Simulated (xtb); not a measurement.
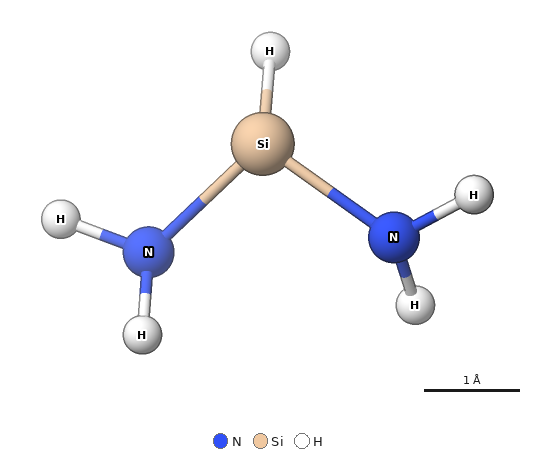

*The structure as given in the input (ball-and-stick view, seen at a tilt).*

Bond lengths as drawn: H–N 1.01 Å, H–Si 1.47 Å and N–Si 1.73 Å.

## Run report: SiN2H5, frequency calculation

System: SiN2H5, multiplicity 2, SMILES N[SiH]N.
Method: GFN2-xTB (xtb 6.7.1).

The geometry was optimised with GFN2-xTB.

Input file (mol.xyz)
```
8
H5N2Si
N     -0.95666     0.56170    -0.87007
Si     0.54692     0.59842    -0.02418
N      0.75735    -1.04146     0.50095
H     -1.71953     0.05834    -0.43456
H     -1.29832     1.41992    -1.26968
H      0.62848     1.39354     1.20633
H      0.52647    -1.77313    -0.15196
H      1.60709    -1.27444     0.98727
```

File xtb.inp
```
$chrg 0
$spin 1
$symmetry
   desy=0.01
$end
```

Hardware: 1 thread of Intel Xeon @ 2.50GHz (Skylake/Cascade Lake), 189 GiB of memory available, shared host.

Launched with:
```bash
xtb mol.xyz --gfn2 --input xtb.inp --hess > out.txt
```

What the program printed
```
* xtb version 6.7.1
   ID    Z sym.   atoms
    1    7 N      1, 3
    2   14 Si     2
    3    1 H      4-8

           -------------------------------------------------
          |                Calculation Setup                |
           -------------------------------------------------

          program call               : xtb mol.xyz --gfn2 --input xtb.inp --hess
          coordinate file            : mol.xyz
          omp threads                :                     1

           -------------------------------------------------
          |                 G F N 2 - x T B                 |
           -------------------------------------------------

      * Hamiltonian:
        H0-scaling (s, p, d)           1.850000    2.230000    2.230000
        zeta-weighting                 0.500000
      * Dispersion:
        s8                             2.700000
        a1                             0.520000
        a2                             5.000000
        s9                             5.000000
      * Repulsion:
        kExp                           1.500000    1.000000
        rExp                           1.000000
      * Coulomb:
        alpha                          2.000000
        third order                    shell-resolved
        anisotropic                    true
        a3                             3.000000
        a5                             4.000000
        cn-shift                       1.200000
        cn-exp                         4.000000
        max-rad                        5.000000

          ...................................................
          :                      SETUP                      :
          :.................................................:
          :  # basis functions                  23          :
          :  # atomic orbitals                  22          :
          :  # shells                           12          :
          :  # electrons                        19          :
          :  max. iterations                   250          :
          :  Hamiltonian                  GFN2-xTB          :
          :  restarted?                      false          :
          :  GBSA solvation                  false          :
          :  PC potential                    false          :
          :  electronic temp.          300.0000000     K    :
          :  accuracy                    1.0000000          :
          :  -> integral cutoff          0.2500000E+02      :
          :  -> integral neglect         0.1000000E-07      :
          :  -> SCF convergence          0.1000000E-05 Eh   :
          :  -> wf. convergence          0.1000000E-03 e    :
          :  Broyden damping             0.4000000          :
          :  net charge                          0          :
          :  unpaired electrons                  1          :
          ...................................................

 iter      E             dE          RMSdq      gap      omega  full diag
   1    -10.1557551 -0.101558E+02  0.437E+00    3.26       0.0  T
   2    -10.1878195 -0.320644E-01  0.400E+00    3.37       1.0  T
   3    -10.1956154 -0.779585E-02  0.265E+00    3.40       1.0  T
   4    -10.1963714 -0.756069E-03  0.794E-01    3.52       1.0  T
   5    -10.1963210  0.503843E-04  0.404E-01    3.55       1.0  T
   6    -10.1964554 -0.134375E-03  0.921E-02    3.55       1.0  T
   7    -10.1964711 -0.156431E-04  0.517E-02    3.55       1.0  T
   8    -10.1964771 -0.601133E-05  0.238E-02    3.55       1.5  T
   9    -10.1964784 -0.134717E-05  0.790E-03    3.55       4.5  T
  10    -10.1964786 -0.185670E-06  0.231E-03    3.55      15.3  T
  11    -10.1964786 -0.128148E-07  0.802E-04    3.55      44.1  T
  12    -10.1964786 -0.979043E-09  0.134E-04    3.55     263.3  T

   *** convergence criteria satisfied after 12 iterations ***

         #    Occupation            Energy/Eh            Energy/eV
      -------------------------------------------------------------
         1        2.0000           -0.6818610             -18.5544
       ...           ...                  ...                  ...
         4        2.0000           -0.5018907             -13.6571
         5        2.0000           -0.4932229             -13.4213
         6        2.0000           -0.4412837             -12.0079
         7        2.0000           -0.4243077             -11.5460
         8        2.0000           -0.3864383             -10.5155
         9        2.0000           -0.3691235             -10.0444
        10        1.0000           -0.2579930              -7.0203 (HOMO)
        11                         -0.1274569              -3.4683 (LUMO)
        12                         -0.1198110              -3.2602
        13                         -0.0465719              -1.2673
        14                          0.0136134               0.3704
        15                          0.0295518               0.8041
       ...                                ...                  ...
        22                          0.7278730              19.8064
      -------------------------------------------------------------
                  HL-Gap            0.1305361 Eh            3.5521 eV
             Fermi-level           -0.2531416 Eh           -6.8883 eV

 SCC (total)                   0 d,  0 h,  0 min,  0.008 sec
 SCC setup                      ...        0 min,  0.000 sec (  1.711%)
 Dispersion                     ...        0 min,  0.000 sec (  0.666%)
 classical contributions        ...        0 min,  0.000 sec (  0.287%)
 integral evaluation            ...        0 min,  0.001 sec ( 13.360%)
 iterations                     ...        0 min,  0.005 sec ( 54.531%)
 molecular gradient             ...        0 min,  0.002 sec ( 24.218%)
 printout                       ...        0 min,  0.000 sec (  4.907%)

         :::::::::::::::::::::::::::::::::::::::::::::::::::::
         ::                     SUMMARY                     ::
         :::::::::::::::::::::::::::::::::::::::::::::::::::::
         :: total energy             -10.080531286171 Eh    ::
         :: gradient norm              0.000116537220 Eh/a0 ::
         :: HOMO-LUMO gap              3.552068401491 eV    ::
         ::.................................................::
         :: SCC energy               -10.196477808246 Eh    ::
         :: -> isotropic ES            0.032484207069 Eh    ::
         :: -> anisotropic ES          0.001553018508 Eh    ::
         :: -> anisotropic XC          0.003949516805 Eh    ::
         :: -> dispersion             -0.003606510878 Eh    ::
         :: repulsion energy           0.115946522075 Eh    ::
         :: add. restraining           0.000000000000 Eh    ::
         :: total charge              -0.000000000000 e     ::
         :::::::::::::::::::::::::::::::::::::::::::::::::::::

           -------------------------------------------------
          |                Numerical Hessian                |
           -------------------------------------------------
step length          :   0.00500
SCC accuracy         :   0.30000
Hessian scale factor :   1.00000
frozen atoms in %    :   0.00000    0
RMS gradient         :   0.00012
estimated CPU  time      0.00 min

writing file <hessian>.

 projected vibrational frequencies (cm⁻¹)
eigval :       -0.00    -0.00    -0.00     0.00     0.00     0.00
eigval :      196.70   211.73   238.92   534.35   541.19   589.07
eigval :      619.62   797.03   801.10   872.02   912.60  1516.60
eigval :     1530.54  2176.11  3376.57  3481.13  3507.53  3520.06
           -------------------------------------------------
          |                Property Printout                |
           -------------------------------------------------

    * Orbital Energies and Occupations

         #    Occupation            Energy/Eh            Energy/eV
      -------------------------------------------------------------
         1        2.0000           -0.6818610             -18.5544
         2        2.0000           -0.5737840             -15.6135
         3        2.0000           -0.5503826             -14.9767
         4        2.0000           -0.5018902             -13.6571
         5        2.0000           -0.4932225             -13.4213
         6        2.0000           -0.4412837             -12.0079
         7        2.0000           -0.4243078             -11.5460
         8        2.0000           -0.3864378             -10.5155
         9        2.0000           -0.3691233             -10.0444
        10        1.0000           -0.2579936              -7.0204 (HOMO)
        11                         -0.1274573              -3.4683 (LUMO)
        12                         -0.1198112              -3.2602
        13                         -0.0465719              -1.2673
        14                          0.0136135               0.3704
        15                          0.0295519               0.8041
        16                          0.1045380               2.8446
        17                          0.1455504               3.9606
        18                          0.2357879               6.4161
        19                          0.2526413               6.8747
        20                          0.4875322              13.2664
        21                          0.6474977              17.6193
        22                          0.7278728              19.8064
      -------------------------------------------------------------
                  HL-Gap            0.1305363 Eh            3.5521 eV
             Fermi-level           -0.2531420 Eh           -6.8883 eV

     #   Z          covCN         q      C6AA      α(0)
     1   7 N        2.541    -0.411    30.703     8.229
     2  14 Si       2.559     0.376   180.924    29.508
     3   7 N        2.541    -0.416    30.853     8.249
     4   1 H        0.861     0.137     1.493     1.914
     5   1 H        0.861     0.128     1.564     1.959
     6   1 H        0.917    -0.084     5.035     3.510
     7   1 H        0.861     0.142     1.457     1.891
     8   1 H        0.861     0.128     1.563     1.959

 Mol. C6AA /au·bohr⁶  :        976.272856
 Mol. C8AA /au·bohr⁸  :      35332.319848
 Mol. α(0) /au        :         57.217420

Wiberg/Mayer (AO) data.
largest (>0.10) Wiberg bond orders for each atom

 ---------------------------------------------------------------------------
     #   Z sym  total        # sym  WBO       # sym  WBO       # sym  WBO
 ---------------------------------------------------------------------------
     1   7 N    3.165 --     2 Si   1.120     5 H    0.980     4 H    0.963
     2  14 Si   3.135 --     1 N    1.120     3 N    1.117     6 H    0.878
     3   7 N    3.175 --     2 Si   1.117     8 H    0.982     7 H    0.974
     4   1 H    0.981 --     1 N    0.963
     5   1 H    0.984 --     1 N    0.980
     6   1 H    0.989 --     2 Si   0.878
     7   1 H    0.980 --     3 N    0.974
     8   1 H    0.984 --     3 N    0.982
 ---------------------------------------------------------------------------

Topologies differ in total number of bonds
Writing topology from bond orders to xtbtopo.mol

molecular dipole:
                 x           y           z       tot (Debye)
 q only:        0.207       0.161      -0.148
   full:       -0.093      -0.058       0.084       0.351
molecular quadrupole (traceless):
                xx          xy          yy          xz          yz          zz
 q only:        1.400      -0.238       0.587      -0.346      -0.454      -1.987
  q+dip:        1.720      -2.432       1.001       0.608       0.310      -2.720
   full:        2.165      -3.075       1.496       1.115      -0.143      -3.661

           -------------------------------------------------
          |               Frequency Printout                |
           -------------------------------------------------
 projected vibrational frequencies (cm⁻¹)
eigval :       -0.00    -0.00    -0.00     0.00     0.00     0.00
eigval :      196.70   211.73   238.92   534.35   541.19   589.07
eigval :      619.62   797.03   801.10   872.02   912.60  1516.60
eigval :     1530.54  2176.11  3376.57  3481.13  3507.53  3520.06
Molecule has no symmetry elements
It seems to be the C1 point group
 reduced masses (amu)
   1: 11.62   2: 17.81   3: 20.01   4: 15.71   5: 15.29   6: 16.31   7:  2.47   8:  3.32
   9: 12.01  10:  2.82  11:  3.63  12:  4.50  13:  2.70  14:  3.68  15:  7.20  16: 12.80
  17: 17.61  18:  2.40  19:  2.36  20:  1.88  21:  1.71  22:  1.56  23:  1.92  24:  2.09
 IR intensities (km·mol⁻¹)
   1:  0.03   2:  0.00   3:  0.00   4:  0.08   5:  0.12   6:  0.05   7: 12.47   8: 10.59
   9:  7.64  10:152.22  11: 77.09  12:202.39  13: 96.18  14: 42.78  15: 10.25  16:156.66
  17:209.35  18: 35.99  19: 29.71  20:373.12  21: 20.21  22:  1.91  23:  1.56  24:  2.83
 Raman intensities (Ä⁴*amu⁻¹)
   1:  0.00   2:  0.00   3:  0.00   4:  0.00   5:  0.00   6:  0.00   7:  0.00   8:  0.00
   9:  0.00  10:  0.00  11:  0.00  12:  0.00  13:  0.00  14:  0.00  15:  0.00  16:  0.00
  17:  0.00  18:  0.00  19:  0.00  20:  0.00  21:  0.00  22:  0.00  23:  0.00  24:  0.00
 output can be read by thermo (or use thermo option).
 writing <g98.out> molden fake output.
 recommended (thermochemical) frequency scaling factor: 1.0
           -------------------------------------------------
          |             Thermodynamic Functions             |
           -------------------------------------------------

c1  symmetry found (for desy threshold:  0.10E-01) used in thermo

          ...................................................
          :                      SETUP                      :
          :.................................................:
          :  # frequencies                          18      :
          :  # imaginary freq.                       0      :
          :  linear?                             false      :
          :  only rotor calc.                    false      :
          :  symmetry                               c1      :
          :  rotational number                       1      :
          :  scaling factor                  1.0000000      :
          :  rotor cutoff                   50.0000000 cm⁻¹ :
          :  imag. cutoff                  -20.0000000 cm⁻¹ :
          :.................................................:

    mode    ω/cm⁻¹     T·S(HO)/kcal·mol⁻¹    T·S(FR)/kcal·mol⁻¹   T·S(vib)
   ------------------------------------------------------------------------
       1    196.70    -0.64511 ( 99.58%)    -0.65037 (  0.42%)    -0.64514
       2    211.73    -0.60485 ( 99.69%)    -0.62859 (  0.31%)    -0.60492
       3    238.92    -0.53991 ( 99.81%)    -0.59284 (  0.19%)    -0.54001
   ------------------------------------------------------------------------

   temp. (K)  partition function   enthalpy   heat capacity  entropy
                                   cal/mol     cal/K/mol   cal/K/mol   J/K/mol
 298.15  VIB   5.22                 1631.289     12.291      8.758
         ROT  0.287E+05              888.752      2.981     23.376
         INT  0.150E+06             2520.041     15.272     32.134
         TR   0.463E+27             1481.254      4.968     38.234
         TOT                        4001.2948    20.2399    70.3680   294.4199

       T/K    H(0)-H(T)+PV         H(T)/Eh          T*S/Eh         G(T)/Eh
   ------------------------------------------------------------------------
    298.15    0.637647E-02    0.642941E-01    0.334341E-01    0.308599E-01
   ------------------------------------------------------------------------

         :::::::::::::::::::::::::::::::::::::::::::::::::::::
         ::                  THERMODYNAMIC                  ::
         :::::::::::::::::::::::::::::::::::::::::::::::::::::
         :: total free energy         -10.049671340775 Eh   ::
         ::.................................................::
         :: total energy              -10.080531286191 Eh   ::
         :: zero point energy           0.057917602374 Eh   ::
         :: G(RRHO) w/o ZPVE           -0.027057656958 Eh   ::
         :: G(RRHO) contrib.            0.030859945416 Eh   ::
         :::::::::::::::::::::::::::::::::::::::::::::::::::::

           -------------------------------------------------
          | TOTAL ENERGY              -10.080531286191 Eh   |
          | TOTAL ENTHALPY            -10.016237214649 Eh   |
          | TOTAL FREE ENERGY         -10.049671340775 Eh   |
          | GRADIENT NORM               0.000116358450 Eh/α |
          | HOMO-LUMO GAP               3.552073155866 eV   |
           -------------------------------------------------

------------------------------------------------------------------------
------------------------------------------------------------------------
 total:
 *  cpu-time:     0 d,  0 h,  0 min,  0.225 sec
 * ratio c/w:     0.984 speedup
 SCF:
 *  cpu-time:     0 d,  0 h,  0 min,  0.008 sec
 * ratio c/w:     0.968 speedup
 analytical hessian:
 *  cpu-time:     0 d,  0 h,  0 min,  0.199 sec
 * ratio c/w:     0.985 speedup
```

Standard error
```
normal termination of xtb
```

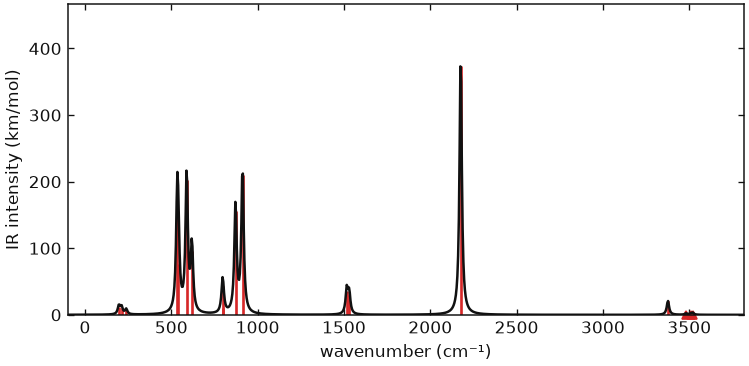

*Harmonic infrared spectrum, unscaled: sticks (degenerate modes added up, dark ones marked on the axis) with a Lorentzian envelope of 16 cm⁻¹ full width, scaled to the tallest stick.*

18 modes from 197 to 3520 cm⁻¹, none imaginary. The strongest line is at 2176 cm⁻¹ (373 km/mol).

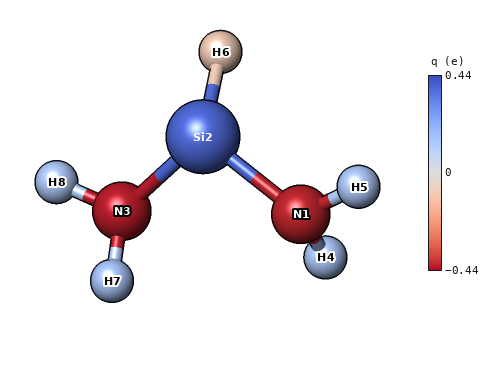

*Mulliken charges, as the colour of each atom (ball-and-stick view, seen at a tilt; atoms are numbered from 1 in the order of the input).*

By element: N −0.42 to −0.41, Si +0.38 and H −0.08 to +0.14 e.

Results in brief

| quantity | value |
| --- | --- |
| outcome | converged |
| electrons treated | 19 |
| total energy | −10.080531 hartree |
| dispersion energy | −0.003607 hartree |
| basis functions | 23 |
| zero-point energy | 0.057918 hartree |
| dipole moment | 0.35 D |
| wavenumbers, lowest and highest | 197 and 3520 cm⁻¹ |
| peak memory | 0.071 GiB |

Remarks

Settings chosen away from the usual ones: method = gfn2-xtb; task = frequencies; x = {"symmetry_threshold": 0.01}; geo = {"prev": "A"}. The record of the run, not the program, notes: no spin polarisation: high-spin states lie too high.
